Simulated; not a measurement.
# Geometry relaxation of C3H4O2 (part 1 of 3)

- system: C3H4O2
- method: RKS PBE0-D4/def2-TZVPP

Figures and captions count atoms from 1; the log counts them from 0 in places.

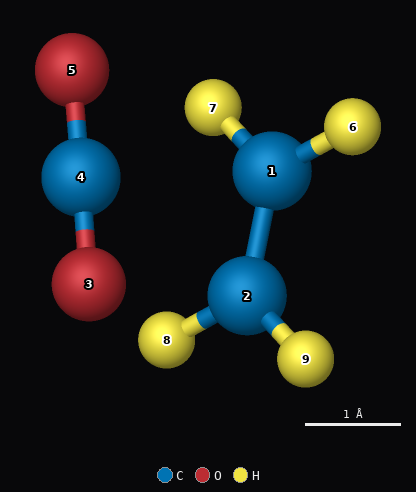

*The structure as given in the input (ball-and-stick view, seen at a tilt; atoms are numbered from 1 in the order of the input).*

Bond lengths as drawn: C–C 1.34 Å, C–H 1.10 Å and C–O 1.17 Å.

## The input
```yaml
crystal:
  periodic: [false, false, false]
  atoms:
    - { symbol: C, position_ang: [0.9953386, 0.66282927, -1.70787844] }
    - { symbol: C, position_ang: [1.10856772, -0.67398411, -1.69379364] }
    - { symbol: O, position_ang: [-0.23310595, -1.19453732, 1.26852797] }
    - { symbol: C, position_ang: [-0.64922252, -0.11885212, 1.04742483] }
    - { symbol: O, position_ang: [-1.07504673, 0.95619699, 0.84232897] }
    - { symbol: H, position_ang: [1.73405967, 1.31233322, -1.20981869] }
    - { symbol: H, position_ang: [0.15894132, 1.17042442, -2.21533013] }
    - { symbol: H, position_ang: [0.37032246, -1.32346804, -2.19260803] }
    - { symbol: H, position_ang: [1.94170543, -1.18189231, -1.18132284] }
basis:
  gaussian: { orbitals: def2-TZVPP }
hamiltonian:
  xc: pbe0
  dispersion: d4
relax:
  f_tol: 0.002
  max_steps: 150
```

Hardware: 4 threads of Intel Xeon @ 2.70GHz, 189 GiB of memory available, shared host.

Run as:
```bash
dft run input.yaml --threads 4 --pin off --max-ram 10240MiB --backend cpu --events-out ev --progress --plain --runs-dir out
```

## What the program printed
```
The last accepted step is kept in [file] (removed where the run ends without a failure and the disk answers)
Engine: dft, x86_64-unknown-linux-gnu
Functional definition: PBE0
  parameter a = 0.25
  parameter kappa = 0.804
  parameter beta = 0.06672455060314922
  exchange = (1 - a)*pbe_x(kappa = kappa, mu = beta*pi^2/3) + a*exact_x
  correlation = pbe_c(beta = beta)
1078 factors; their error is unknown
mean field evaluation 1: about -7257.1434 eV, gradient 6.4e1 eV
mean field evaluation 2: about -7251.9082 eV, gradient 8.4e1 eV
mean field evaluation 4: about -7264.8283 eV, gradient 3.0e0 eV
mean field evaluation 8: about -7264.8649 eV, gradient 4.0e-2 eV
mean field evaluation 16: about -7264.8649 eV, gradient 2.1e-5 eV
mean field -7264.86490265 eV, -266.9788608702 hartree, gradient 2.1e-5 eV, S^2 0.000000; 0 other end points of the search recorded, 0 dependent functions left out
the calculation of the forces begins
reference -7264.86492929 eV, -266.9788618492 hartree; 19, 19 occupied and 192, 192 virtual orbitals, 1078 factors
relax step   1: F+E_penalty+E_count = -7264.97419910 eV  Δ(F+E_penalty+E_count) = +0.000e0 eV  max|allowed force component| = 1.734e0 eV/Å  Δτ_max = 0.0000 Å  (29 SCF iters, accepted)
these checks for a lower state are left out or cut short: starts, cluster_reference, orbital_swaps, neighbouring_geometries, increment
1078 factors; their error is unknown
mean field -7264.93779735 eV, -266.9815397011 hartree, gradient 1.4e-5 eV, S^2 0.000000; 0 other end points of the search recorded, 0 dependent functions left out
[... from here on the field's lines of each further geometry are left out, up to the last ...]
relax step   2: F+E_penalty+E_count = -7265.04022825 eV  Δ(F+E_penalty+E_count) = -6.603e-2 eV  max|allowed force component| = 1.346e-1 eV/Å  Δτ_max = 0.1427 Å  (32 SCF iters, accepted)
relax step   3: F+E_penalty+E_count = -7265.03877132 eV  Δ(F+E_penalty+E_count) = +1.457e-3 eV  max|allowed force component| = 1.553e-1 eV/Å  Δτ_max = 0.0754 Å  (32 SCF iters, rejected (line search))
relax step   4: F+E_penalty+E_count = -7265.04372023 eV  Δ(F+E_penalty+E_count) = -3.492e-3 eV  max|allowed force component| = 3.582e-2 eV/Å  Δτ_max = 0.0377 Å  (33 SCF iters, accepted)
relax step   5: F+E_penalty+E_count = -7265.04402921 eV  Δ(F+E_penalty+E_count) = -3.090e-4 eV  max|allowed force component| = 1.539e-2 eV/Å  Δτ_max = 0.0311 Å  (34 SCF iters, accepted)
relax step   6: F+E_penalty+E_count = -7265.04403661 eV  Δ(F+E_penalty+E_count) = -7.404e-6 eV  max|allowed force component| = 5.662e-3 eV/Å  Δτ_max = 0.0014 Å  (33 SCF iters, accepted)
relax step   7: F+E_penalty+E_count = -7265.04404610 eV  Δ(F+E_penalty+E_count) = -9.488e-6 eV  max|allowed force component| = 6.462e-4 eV/Å  Δτ_max = 0.0060 Å  (33 SCF iters, accepted)
relax step   8: F+E_penalty+E_count = -7265.04393657 eV  Δ(F+E_penalty+E_count) = +1.095e-4 eV  max|allowed force component| = 1.252e-1 eV/Å  Δτ_max = 0.0545 Å  (32 SCF iters, rejected (line search))
relax step   9: F+E_penalty+E_count = -7265.04407236 eV  Δ(F+E_penalty+E_count) = -2.626e-5 eV  max|allowed force component| = 5.880e-3 eV/Å  Δτ_max = 0.0204 Å  (33 SCF iters, accepted)
relax step  10: F+E_penalty+E_count = -7265.04363499 eV  Δ(F+E_penalty+E_count) = +4.374e-4 eV  max|allowed force component| = 2.222e-1 eV/Å  Δτ_max = 0.0650 Å  (32 SCF iters, rejected (line search))
relax step  11: F+E_penalty+E_count = -7265.04407206 eV  Δ(F+E_penalty+E_count) = +2.925e-7 eV  max|allowed force component| = 4.234e-3 eV/Å  Δτ_max = 0.0026 Å  (33 SCF iters, rejected (line search))
relax step  12: F+E_penalty+E_count = -7265.04407563 eV  Δ(F+E_penalty+E_count) = -3.271e-6 eV  max|allowed force component| = 3.263e-3 eV/Å  Δτ_max = 0.0013 Å  (33 SCF iters, accepted)
relax step  13: F+E_penalty+E_count = -7265.04409189 eV  Δ(F+E_penalty+E_count) = -1.626e-5 eV  max|allowed force component| = 5.518e-3 eV/Å  Δτ_max = 0.0128 Å  (33 SCF iters, accepted)
relax step  14: F+E_penalty+E_count = -7265.04339079 eV  Δ(F+E_penalty+E_count) = +7.011e-4 eV  max|allowed force component| = 2.798e-1 eV/Å  Δτ_max = 0.0749 Å  (32 SCF iters, rejected (line search))
relax step  15: F+E_penalty+E_count = -7265.04410279 eV  Δ(F+E_penalty+E_count) = -1.090e-5 eV  max|allowed force component| = 5.046e-3 eV/Å  Δτ_max = 0.0083 Å  (33 SCF iters, accepted)
relax step  16: F+E_penalty+E_count = -7265.04410193 eV  Δ(F+E_penalty+E_count) = +8.516e-7 eV  max|allowed force component| = 6.773e-2 eV/Å  Δτ_max = 0.0368 Å  (32 SCF iters, rejected (line search))
relax step  17: F+E_penalty+E_count = -7265.04412554 eV  Δ(F+E_penalty+E_count) = -2.275e-5 eV  max|allowed force component| = 6.828e-3 eV/Å  Δτ_max = 0.0180 Å  (33 SCF iters, accepted)
relax step  18: F+E_penalty+E_count = -7265.04413630 eV  Δ(F+E_penalty+E_count) = -1.077e-5 eV  max|allowed force component| = 2.656e-2 eV/Å  Δτ_max = 0.0183 Å  (32 SCF iters, accepted)
relax step  19: F+E_penalty+E_count = -7265.04412026 eV  Δ(F+E_penalty+E_count) = +1.605e-5 eV  max|allowed force component| = 6.357e-2 eV/Å  Δτ_max = 0.0193 Å  (32 SCF iters, rejected (line search))
relax step  20: F+E_penalty+E_count = -7265.04415399 eV  Δ(F+E_penalty+E_count) = -1.768e-5 eV  max|allowed force component| = 1.970e-2 eV/Å  Δτ_max = 0.0082 Å  (33 SCF iters, accepted)
relax step  21: F+E_penalty+E_count = -7265.04416735 eV  Δ(F+E_penalty+E_count) = -1.337e-5 eV  max|allowed force component| = 2.324e-2 eV/Å  Δτ_max = 0.0137 Å  (32 SCF iters, accepted)
relax step  22: F+E_penalty+E_count = -7265.04417557 eV  Δ(F+E_penalty+E_count) = -8.215e-6 eV  max|allowed force component| = 4.457e-2 eV/Å  Δτ_max = 0.0204 Å  (32 SCF iters, accepted)
relax step  23: F+E_penalty+E_count = -7265.04418767 eV  Δ(F+E_penalty+E_count) = -1.210e-5 eV  max|allowed force component| = 2.970e-2 eV/Å  Δτ_max = 0.0006 Å  (33 SCF iters, accepted)
relax step  24: F+E_penalty+E_count = -7265.04419879 eV  Δ(F+E_penalty+E_count) = -1.112e-5 eV  max|allowed force component| = 4.865e-3 eV/Å  Δτ_max = 0.0051 Å  (33 SCF iters, accepted)
relax step  25: F+E_penalty+E_count = -7265.04421205 eV  Δ(F+E_penalty+E_count) = -1.326e-5 eV  max|allowed force component| = 4.963e-3 eV/Å  Δτ_max = 0.0114 Å  (32 SCF iters, accepted)
relax step  26: F+E_penalty+E_count = -7265.04408387 eV  Δ(F+E_penalty+E_count) = +1.282e-4 eV  max|allowed force component| = 1.330e-1 eV/Å  Δτ_max = 0.0487 Å  (32 SCF iters, rejected (line search))
relax step  27: F+E_penalty+E_count = -7265.03359437 eV  Δ(F+E_penalty+E_count) = +1.062e-2 eV  max|allowed force component| = 3.626e-1 eV/Å  Δτ_max = 0.0244 Å  (33 SCF iters, rejected (line search))
relax step  28: F+E_penalty+E_count = -7265.04421772 eV  Δ(F+E_penalty+E_count) = -5.665e-6 eV  max|allowed force component| = 3.288e-4 eV/Å  Δτ_max = 0.0040 Å  (33 SCF iters, accepted)
relax step  29: F+E_penalty+E_count = -7265.04423315 eV  Δ(F+E_penalty+E_count) = -1.543e-5 eV  max|allowed force component| = 2.123e-2 eV/Å  Δτ_max = 0.0232 Å  (31 SCF iters, accepted)
relax step  30: F+E_penalty+E_count = -7265.04423865 eV  Δ(F+E_penalty+E_count) = -5.498e-6 eV  max|allowed force component| = 2.069e-2 eV/Å  Δτ_max = 0.0052 Å  (33 SCF iters, accepted)
relax step  31: F+E_penalty+E_count = -7265.04425440 eV  Δ(F+E_penalty+E_count) = -1.575e-5 eV  max|allowed force component| = 2.103e-2 eV/Å  Δτ_max = 0.0188 Å  (32 SCF iters, accepted)
relax step  32: F+E_penalty+E_count = -7265.04426134 eV  Δ(F+E_penalty+E_count) = -6.940e-6 eV  max|allowed force component| = 2.856e-2 eV/Å  Δτ_max = 0.0148 Å  (33 SCF iters, accepted)
relax step  33: F+E_penalty+E_count = -7265.04426738 eV  Δ(F+E_penalty+E_count) = -6.035e-6 eV  max|allowed force component| = 2.602e-2 eV/Å  Δτ_max = 0.0083 Å  (33 SCF iters, accepted)
relax step  34: F+E_penalty+E_count = -7265.04427728 eV  Δ(F+E_penalty+E_count) = -9.909e-6 eV  max|allowed force component| = 1.572e-2 eV/Å  Δτ_max = 0.0098 Å  (33 SCF iters, accepted)
relax step  35: F+E_penalty+E_count = -7265.04428352 eV  Δ(F+E_penalty+E_count) = -6.235e-6 eV  max|allowed force component| = 1.312e-2 eV/Å  Δτ_max = 0.0158 Å  (32 SCF iters, accepted)
relax step  36: F+E_penalty+E_count = -7265.04429238 eV  Δ(F+E_penalty+E_count) = -8.858e-6 eV  max|allowed force component| = 1.747e-2 eV/Å  Δτ_max = 0.0129 Å  (32 SCF iters, accepted)
relax step  37: F+E_penalty+E_count = -7265.04429604 eV  Δ(F+E_penalty+E_count) = -3.665e-6 eV  max|allowed force component| = 1.197e-2 eV/Å  Δτ_max = 0.0052 Å  (34 SCF iters, accepted)
relax step  38: F+E_penalty+E_count = -7265.04430010 eV  Δ(F+E_penalty+E_count) = -4.058e-6 eV  max|allowed force component| = 5.658e-3 eV/Å  Δτ_max = 0.0084 Å  (33 SCF iters, accepted)
relax step  39: F+E_penalty+E_count = -7265.04430296 eV  Δ(F+E_penalty+E_count) = -2.863e-6 eV  max|allowed force component| = 1.338e-2 eV/Å  Δτ_max = 0.0147 Å  (33 SCF iters, accepted)
relax step  40: F+E_penalty+E_count = -7265.04430463 eV  Δ(F+E_penalty+E_count) = -1.671e-6 eV  max|allowed force component| = 7.874e-3 eV/Å  Δτ_max = 0.0026 Å  (34 SCF iters, accepted)
relax step  41: F+E_penalty+E_count = -7265.04430648 eV  Δ(F+E_penalty+E_count) = -1.842e-6 eV  max|allowed force component| = 1.314e-3 eV/Å  Δτ_max = 0.0065 Å  (33 SCF iters, accepted)
relax step  42: F+E_penalty+E_count = -7265.04430741 eV  Δ(F+E_penalty+E_count) = -9.378e-7 eV  max|allowed force component| = 8.916e-3 eV/Å  Δτ_max = 0.0130 Å  (32 SCF iters, accepted)
relax step  43: F+E_penalty+E_count = -7265.04430819 eV  Δ(F+E_penalty+E_count) = -7.753e-7 eV  max|allowed force component| = 2.407e-3 eV/Å  Δτ_max = 0.0011 Å  (33 SCF iters, accepted)
the calculation of the forces begins
reference -7264.93837678 eV, -266.9815609947 hartree; 19, 19 occupied and 192, 192 virtual orbitals, 1078 factors
relax step  44: F+E_penalty+E_count = -7265.04430843 eV  Δ(F+E_penalty+E_count) = -2.396e-7 eV  max|allowed force component| = 1.413e-3 eV/Å  Δτ_max = 0.0045 Å  (34 SCF iters, accepted)
1078 factors; their error is unknown
mean field evaluation 320: about -7264.9172 eV, gradient 1.9e-4 eV
```

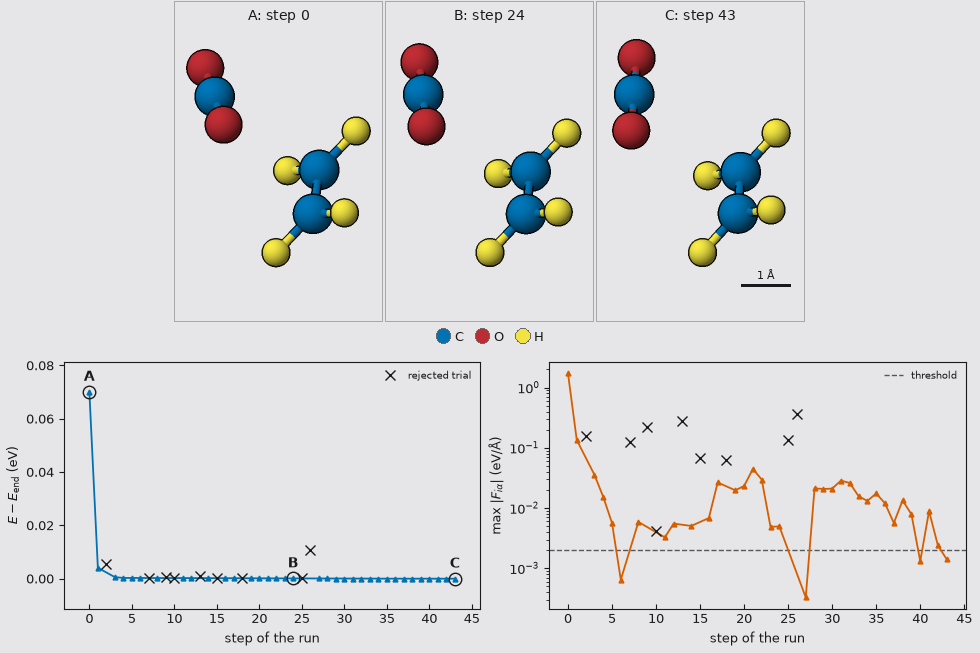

*Frames of the relaxation (ball-and-stick view, seen at a tilt) above the curves, on which the letters mark them (the first geometry is step 0 here and step 1 in the log).*

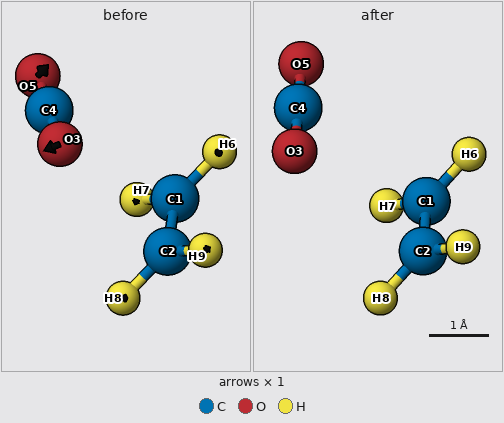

*Before (left) and after (right) the relaxation, at one scale (ball-and-stick view, seen at a tilt). The black arrows give the displacements, at true length.*

The largest move after the best rigid fit is that of O3, 0.33 Å. Largest moves by element: O 0.33 Å, H 0.12 Å, C 0.08 Å. Among the contacts that change: C1–H6 1.103 → 1.084 Å, C1–C2 1.342 → 1.324 Å, C4–O5 1.174 → 1.157 Å. After 43 geometry steps the energy has fallen by 0.070 eV. Largest force component: 1.7 eV/Å at the start, 0.0014 eV/Å at the end. The line search rejected the trial steps at points 2, 7, 9, 10, 13, 15, 18, 25 and more (counted from 0) and went back. (Atoms are counted from 1 in the order of the input.)

```
mean field -7264.93834999 eV, -266.9815600102 hartree, gradient 1.4e-5 eV, S^2 0.000000; 1 other end points of the search recorded, 0 dependent functions left out
the calculation of the forces begins
reference -7264.93837678 eV, -266.9815609947 hartree; 19, 19 occupied and 192, 192 virtual orbitals, 1078 factors
Total energy: -7265.04433522 eV, -266.9854548954 hartree
Atom 0 at     0.977845     0.650458    -1.761990 Å, force     0.001182     0.000751    -0.000698 eV/Å
Atom 1 at     1.167090    -0.658193    -1.699248 Å, force    -0.000158    -0.000563    -0.000887 eV/Å
Atom 2 at    -0.537632    -1.267409     1.166645 Å, force    -0.000496    -0.001009     0.000805 eV/Å
Atom 3 at    -0.691664    -0.122400     1.109295 Å, force     0.001165    -0.000052    -0.001413 eV/Å
Atom 4 at    -0.854346     1.022028     1.065930 Å, force    -0.000688     0.001015     0.000646 eV/Å
Atom 5 at     1.668776     1.348759    -1.303686 Å, force    -0.000584    -0.000326     0.000469 eV/Å
Atom 6 at     0.124233     1.078879    -2.274676 Å, force    -0.000159    -0.000403     0.000302 eV/Å
Atom 7 at     0.476373    -1.356478    -2.157893 Å, force    -0.000111     0.000242     0.000618 eV/Å
Atom 8 at     2.020884    -1.086594    -1.186847 Å, force    -0.000150     0.000346     0.000157 eV/Å
Dipole moment:     0.019681     0.001305    -0.031696 e Å
```

## Trajectory as extended XYZ (Å, eV, eV/Å), 44 frames, from step=1 to step=44
```
9
Properties=species:S:1:pos:R:3:forces:R:3 step=1 energy=-7264.97420
C     0.9953    0.6628   -1.7079    0.0488  -0.4289  -0.0044
C     1.1086   -0.6740   -1.6938   -0.0352   0.4288  -0.0181
O    -0.2331   -1.1945    1.2685   -0.6836   1.7329  -0.3361
C    -0.6492   -0.1189    1.0474   -0.0134  -0.0008   0.0218
O    -1.0750    0.9562    0.8423    0.6748  -1.7339   0.3499
H     1.7341    1.3123   -1.2098   -0.4055  -0.3856  -0.2779
H     0.1589    1.1704   -2.2153    0.4665  -0.3098   0.2783
H     0.3703   -1.3235   -2.1926    0.4081   0.3866   0.2738
H     1.9417   -1.1819   -1.1813   -0.4606   0.3107  -0.2873
9
Properties=species:S:1:pos:R:3:forces:R:3 step=2 energy=-7265.04023
C     1.0352    0.6581   -1.7704   -0.0255  -0.0185   0.0574
C     1.1472   -0.6638   -1.7563   -0.0403   0.0136   0.0438
O    -0.3148   -1.1849    1.3852   -0.0303   0.1062  -0.0406
C    -0.7234   -0.1241    1.1657   -0.0093  -0.0006   0.0160
O    -1.1419    0.9361    0.9625    0.0533  -0.1047   0.0022
H     1.7632    1.2985   -1.2747   -0.0976  -0.0986  -0.0945
H     0.2041    1.1577   -2.2648    0.1346  -0.0777   0.0528
H     0.4128   -1.3046   -2.2420    0.1230   0.1010   0.0557
H     1.9692   -1.1640   -1.2476   -0.1079   0.0792  -0.0928
```

Timing: the PBE0-D4/def2-TZVPP relaxation behind this (9 atoms in its input) took 2.4 min (wall time) on 4 threads of Intel Xeon at 2.7 GHz. The machine was shared, and the program was a development build.
